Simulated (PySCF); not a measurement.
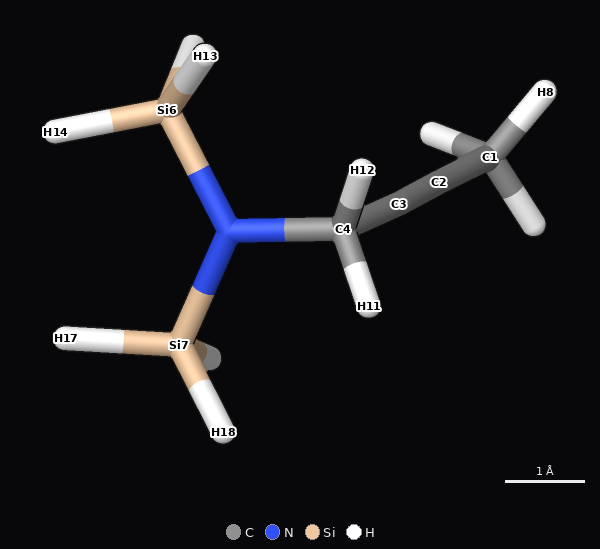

Figure 1. The input geometry (stick view, seen at a tilt; atoms are numbered from 1 in the order of the input). Bond lengths as drawn: C–C 1.20 to 1.45 Å, C–H 1.09 to 1.10 Å, C–N 1.46 Å, H–Si 1.46 to 1.47 Å and N–Si 1.74 Å.

C$_{4}$H$_{11}$NSi$_{2}$: NMR shielding calculation

- system: C$_{4}$H$_{11}$NSi$_{2}$, SMILES CC#CCN([SiH3])[SiH3]
- method: GIAO X3LYP/6-31G* NMR shielding, non-relativistic, gas phase (PySCF 2.14.0)

Some settings of this run were made unusual or wrong on purpose. The geometry comes from this level: GFN2-xTB. Figures and captions count atoms from 1; the log counts them from 0 in places.

## Input file
```
{"job": {"kind": "nmr", "xc": "X3LYP", "basis": "6-31G*", "pop": true, "scf": {"aux": "cc-pvdz-ri", "max_cycle": 76}}, "charge": 0, "multiplicity": 1}
C      3.340546    -0.274850    -0.670489
C      2.033952    -0.138367    -0.062609
C      0.968972    -0.024873     0.476408
C     -0.370398     0.109340     1.020703
N     -1.391219     0.122166    -0.017922
Si    -1.631465     1.640008    -0.824071
Si    -1.864562    -1.430417    -0.632836
H      4.007604     0.505636    -0.305005
H      3.255081    -0.186979    -1.753429
H      3.768170    -1.247403    -0.427213
H     -0.561583    -0.725146     1.705485
H     -0.427233     1.041529     1.594449
H     -1.769892     2.645339     0.235180
H     -2.856007     1.498824    -1.602561
H     -0.499697     2.002122    -1.686496
H     -0.803267    -2.065703    -1.423728
H     -3.054754    -1.204709    -1.444553
H     -2.153008    -2.260197     0.542268
```

The first line tells a small driver script what to run in PySCF; the rest is the geometry in Å.

Hardware: 1 CPU thread, shared host.

Command:
```bash
OMP_NUM_THREADS=1 python <driver script> task.json out
```

## What the program printed
```
final grid: 138768 points
cycle   1  E = -792.5006282314  dE =  6.399e-01  |g| = 5.133e-01  |ddm| = 3.918e+00
cycle   2  E = -792.4592438071  dE =  4.138e-02  |g| = 6.666e-01  |ddm| = 1.345e+00
cycle   3  E = -792.5621649490  dE = -1.029e-01  |g| = 1.319e-01  |ddm| = 8.390e-01
cycle   4  E = -792.5659151967  dE = -3.750e-03  |g| = 3.791e-02  |ddm| = 1.583e-01
cycle   5  E = -792.5661291579  dE = -2.140e-04  |g| = 2.664e-02  |ddm| = 5.614e-02
cycle   6  E = -792.5663022935  dE = -1.731e-04  |g| = 4.113e-03  |ddm| = 2.616e-02
cycle   7  E = -792.5663065150  dE = -4.222e-06  |g| = 4.406e-04  |ddm| = 5.415e-03
cycle   8  E = -792.5663065653  dE = -5.033e-08  |g| = 1.323e-04  |ddm| = 9.520e-04
cycle   9  E = -792.5663065696  dE = -4.231e-09  |g| = 2.910e-05  |ddm| = 1.631e-04
cycle  10  E = -792.5663065698  dE = -2.228e-10  |g| = 6.157e-06  |ddm| = 4.292e-05
converged SCF energy = -792.5663065698

GIAO shielding tensors (ppm)
atom      isotropic    diamagn.    paramagn.     s11        s22        s33       span
  0 C      187.818     257.911     -70.094    181.507    181.976    199.970     18.463
  1 C      117.865     257.276    -139.410     49.035     49.182    255.379    206.345
  2 C      120.136     264.518    -144.382     38.353     46.844    275.210    236.857
  3 C      152.845     251.419     -98.575    132.878    144.465    181.191     48.312
  4 N      250.728     318.404     -67.676    223.918    247.627    280.637     56.719
  5 Si     435.352     883.005    -447.652    387.798    414.959    503.300    115.502
  6 Si     435.518     883.033    -447.515    388.306    415.057    503.191    114.886
  7 H       30.695      29.697       0.997     25.999     29.148     36.937     10.939
  8 H       30.668      32.240      -1.572     25.916     29.780     36.307     10.391
  9 H       30.691      30.148       0.543     25.984     29.220     36.869     10.886
 10 H       28.853      32.211      -3.358     24.166     28.769     33.625      9.459
 11 H       28.851      32.192      -3.341     24.161     28.781     33.611      9.450
 12 H       27.799      30.977      -3.178     24.546     25.753     33.099      8.553
 13 H       27.654      30.822      -3.167     23.939     26.391     32.632      8.692
 14 H       27.438      31.733      -4.295     23.503     26.443     32.368      8.865
 15 H       27.436      31.782      -4.346     23.497     26.454     32.357      8.860
 16 H       27.652      30.846      -3.194     23.945     26.394     32.617      8.672
 17 H       27.798      31.003      -3.206     24.525     25.754     33.114      8.589
```

## What the run reported

| quantity | value |
| --- | --- |
| outcome | converged |
| total energy | −792.566307 hartree |
| HOMO | −6.50 eV |
| LUMO | 0.45 eV |
| dipole moment | 1.01 D |
| isotropic shielding, C | 117.9 to 187.8 ppm |
| isotropic shielding, N | 250.7 ppm |
| isotropic shielding, Si | 435.4 to 435.5 ppm |
| isotropic shielding, H | 27.4 to 30.7 ppm |
| wall time | 16 s |
| peak memory | 0.58 GiB |

Some settings of this run were drawn to be unusual or wrong. It converged; results that depend on the unusual settings are not reference values.

Hardware: one thread of Arm Neoverse V2. The machine was shared with other jobs.
